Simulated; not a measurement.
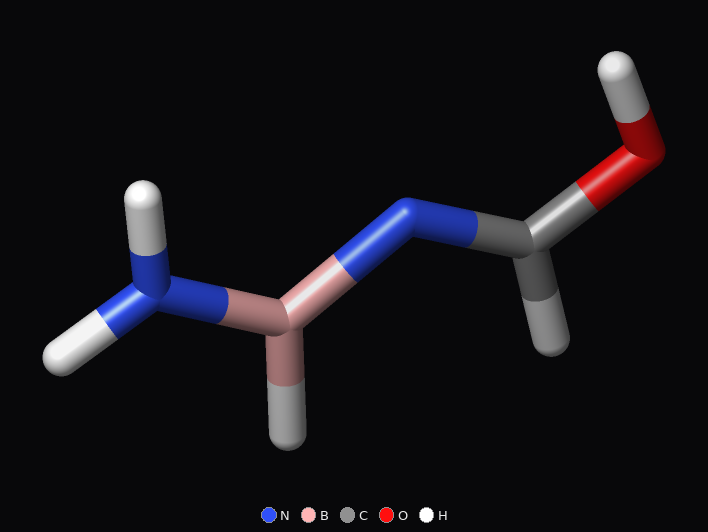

Computed geometry: PBE-D4/def2-SVP optimisation. No frequency run is at hand to confirm it as a minimum.

Give the structural formula.

SMILES: NB/N=C/O

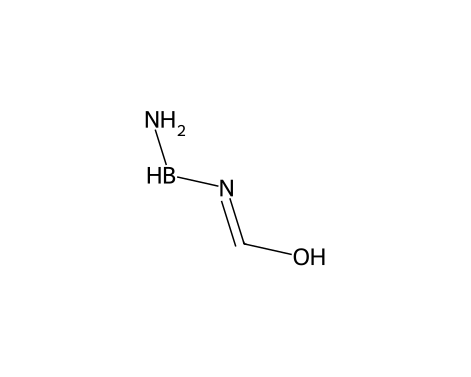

Time and hardware: the calculation behind this (10 atoms in its input) took 30 s on 2 threads of Arm Neoverse V1. The host was shared with other jobs. The program was a development build.
